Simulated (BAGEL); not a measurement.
# C3H3FS (SMILES C=C1SC1F) at HF/STO-3G (density fitting with qzvpp-jkfit)

What is the vertical ionisation energy of C3H3FS at HF/STO-3G (density fitting with qzvpp-jkfit)? 

The calculation is run with BAGEL 1.2.2.

1 further run of the same task is left out (set aside as unsound or not needed). Runs told in other sessions of the task aren't counted.

## 1. The structure to begin with

C3H3FS has 8 atoms, charge 0, and is taken as a singlet. As SMILES, `C=C1SC1F`. Geometry: relaxed at PBE0-D4/def2-TZVP.

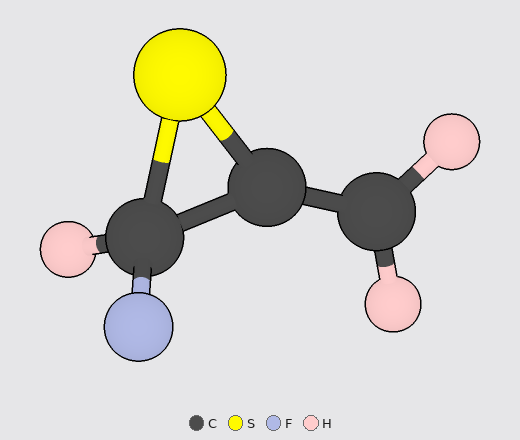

The structure, seen from a chosen angle (carbon dark grey, sulfur yellow, fluorine light blue, hydrogen pink).

## 2. A single-point energy at HF/STO-3G (density fitting with qzvpp-jkfit)

Input file hf.json:

```json
{ "bagel": [

{
  "title": "molecule",
  "basis": "sto-3g",
  "df_basis": "qzvpp-jkfit",
  "angstrom": true,
  "geometry": [
    { "atom": "C", "xyz": [      -0.031500,       1.391600,       0.301800 ] },
    { "atom": "C", "xyz": [       0.314700,       0.155900,      -0.000300 ] },
    { "atom": "S", "xyz": [       1.613000,      -0.867900,      -0.524600 ] },
    { "atom": "C", "xyz": [      -0.139400,      -1.203000,      -0.166100 ] },
    { "atom": "F", "xyz": [      -0.953200,      -1.501200,      -1.202400 ] },
    { "atom": "H", "xyz": [      -1.053900,       1.611100,       0.585100 ] },
    { "atom": "H", "xyz": [       0.679900,       2.206300,       0.267300 ] },
    { "atom": "H", "xyz": [      -0.337300,      -1.850000,       0.683400 ] }
  ]
},

{ "title": "hf" },

{ "title": "print", "file": "orbitals.molden", "orbitals": true }

]}
```

Launch:

```sh
$ BAGEL_NUM_THREADS=1 BAGEL hf.json > hf.out
```

What it wrote:

```text
* using 1 threads per process

  ===============================================================
  ===============================================================

  *** Geometry ***

  { "atom" : "C", "xyz" : [     -0.059526,      2.629743,      0.570319 ] },
  { "atom" : "C", "xyz" : [      0.594697,      0.294608,     -0.000567 ] },
  { "atom" : "S", "xyz" : [      3.048128,     -1.640093,     -0.991350 ] },
  { "atom" : "C", "xyz" : [     -0.263428,     -2.273341,     -0.313884 ] },
  { "atom" : "F", "xyz" : [     -1.801287,     -2.836857,     -2.272207 ] },
  { "atom" : "H", "xyz" : [     -1.991582,      3.044538,      1.105679 ] },
  { "atom" : "H", "xyz" : [      1.284825,      4.169303,      0.505124 ] },
  { "atom" : "H", "xyz" : [     -0.637405,     -3.495993,      1.291439 ] },

  Number of auxiliary basis functions:      484

  Since a DF basis is specified, we compute 2- and 3-index integrals:
    o Being stored without compression. Storage requirement is 0.004 GB

  Number of basis functions:       32
  Number of electrons      :       46

    * METHOD: MOLECULE                             0.29

  *** RHF ***

  === Nuclear Repulsion ===
   208.5884852148

      * DIIS with orbital gradients will be used.

  === RHF iteration (sto-3g) ===
      0       -604.95673751          0.01885047           0.03
      1       -605.05813793          0.00841158           0.03
      2       -605.07876565          0.00147521           0.03
      3       -605.08008091          0.00052713           0.03
      4       -605.08023217          0.00012500           0.03
      5       -605.08024642          0.00003379           0.03
      6       -605.08024741          0.00000817           0.03
      7       -605.08024747          0.00000314           0.03
      8       -605.08024747          0.00000105           0.03
      9       -605.08024748          0.00000040           0.03
     10       -605.08024748          0.00000015           0.03
     11       -605.08024748          0.00000006           0.03
     12       -605.08024748          0.00000002           0.03
     13       -605.08024748          0.00000001           0.03
    * SCF iteration converged.

    * Permanent dipole moment:
           (   -0.023824,    -0.048418,    -0.352702) a.u.

    * METHOD: HF                                   0.58

    * METHOD: PRINT                                0.00

  ===============================================================
```

Wall time 1.1 s (1 thread of Arm Neoverse N1, shared host); peak memory 0.084 GiB.

## 3. The doublet cation

Input file calc.json:

```json
{ "bagel" : [

{
  "title" : "molecule",
  "basis" : "sto-3g",
  "df_basis" : "qzvpp-jkfit",
  "angstrom" : true,
  "geometry" : [
    { "atom" : "C", "xyz" : [   -0.031500,    1.391600,    0.301800 ] },
    { "atom" : "C", "xyz" : [    0.314700,    0.155900,   -0.000300 ] },
    { "atom" : "S", "xyz" : [    1.613000,   -0.867900,   -0.524600 ] },
    { "atom" : "C", "xyz" : [   -0.139400,   -1.203000,   -0.166100 ] },
    { "atom" : "F", "xyz" : [   -0.953200,   -1.501200,   -1.202400 ] },
    { "atom" : "H", "xyz" : [   -1.053900,    1.611100,    0.585100 ] },
    { "atom" : "H", "xyz" : [    0.679900,    2.206300,    0.267300 ] },
    { "atom" : "H", "xyz" : [   -0.337300,   -1.850000,    0.683400 ] }
  ]
},
{
  "title" : "uhf",
  "charge" : 1,
  "nopen" : 1
},
{
  "title" : "print",
  "file" : "orbitals.molden",
  "orbitals" : true
}

]}
```

Launch:

```sh
$ BAGEL_NUM_THREADS=1 BAGEL calc.json > calc.out
```

What it wrote:

```text
* using 1 threads per process

  ===============================================================
  ===============================================================

  *** Geometry ***

  { "atom" : "C", "xyz" : [     -0.059526,      2.629743,      0.570319 ] },
  { "atom" : "C", "xyz" : [      0.594697,      0.294608,     -0.000567 ] },
  { "atom" : "S", "xyz" : [      3.048128,     -1.640093,     -0.991350 ] },
  { "atom" : "C", "xyz" : [     -0.263428,     -2.273341,     -0.313884 ] },
  { "atom" : "F", "xyz" : [     -1.801287,     -2.836857,     -2.272207 ] },
  { "atom" : "H", "xyz" : [     -1.991582,      3.044538,      1.105679 ] },
  { "atom" : "H", "xyz" : [      1.284825,      4.169303,      0.505124 ] },
  { "atom" : "H", "xyz" : [     -0.637405,     -3.495993,      1.291439 ] },

  Number of auxiliary basis functions:      484

  Since a DF basis is specified, we compute 2- and 3-index integrals:
    o Being stored without compression. Storage requirement is 0.004 GB

  Number of basis functions:       32
  Number of electrons      :       46

    * METHOD: MOLECULE                             0.28

  *** Open-shell HF ***

  === Nuclear Repulsion ===
   208.5884852148

      * DIIS with orbital gradients will be used.

  === UHF iteration (sto-3g) ===
      0       -604.70610028          0.04088506           0.06
      1       -604.83018272          0.02016150           0.06
      2       -604.85724577          0.01096145           0.06
      3       -604.86969335          0.00244404           0.06
      4       -604.87348877          0.00178684           0.06
      5       -604.87707282          0.00108650           0.06
      6       -604.87896269          0.00027927           0.06
      7       -604.87908269          0.00016030           0.06
      8       -604.87921889          0.00011212           0.06
      9       -604.87931449          0.00006116           0.07
     10       -604.87935287          0.00002441           0.06
     11       -604.87935913          0.00001037           0.06
     12       -604.87935945          0.00000632           0.06
     13       -604.87935959          0.00000334           0.06
     14       -604.87935962          0.00000189           0.06
     15       -604.87935964          0.00000098           0.06
     16       -604.87935964          0.00000027           0.07
     17       -604.87935964          0.00000012           0.06
     18       -604.87935964          0.00000007           0.06
     19       -604.87935964          0.00000004           0.06
     20       -604.87935964          0.00000002           0.06
     21       -604.87935964          0.00000001           0.06
     22       -604.87935964          0.00000001           0.06
     23       -604.87935964          0.00000000           0.06
    * SCF iteration converged.

    * S^2 (UHF) is 0.9906

    * Permanent dipole moment:
           (   -0.683611,    -0.367683,    -0.595307) a.u.

    * METHOD: UHF                                  1.66

    * METHOD: PRINT                                0.00

  ===============================================================
```

Wall time 2.1 s (1 thread of Arm Neoverse N1, shared host); peak memory 0.084 GiB.

## 4. Results

At HF/STO-3G (density fitting with qzvpp-jkfit):

| quantity | value |
| --- | --- |
| singlet C3H3FS: total energy | -605.08025 Eh |
| singlet C3H3FS: dipole moment | 0.91 D |
| singlet C3H3FS: HOMO energy | -6.81 eV |
| singlet C3H3FS: LUMO energy | 8.09 eV |
| singlet C3H3FS: HOMO–LUMO gap | 14.90 eV |
| doublet cation: total energy | -604.87936 Eh |
| doublet cation: ⟨S²⟩ | 0.991 |
| vertical ionisation energy (to the doublet cation) | 5.466 eV |

The vertical ionisation energy comes to 5.47 eV (126 kcal/mol). −ε(HOMO) before ionisation, 6.81 eV, is 1.34 eV above this ionisation energy. In a minimal basis such a difference can be off by several eV, whatever the method. ⟨S²⟩ (doublet cation) is 0.99 where a pure doublet has 0.75: the reference is spin-contaminated.
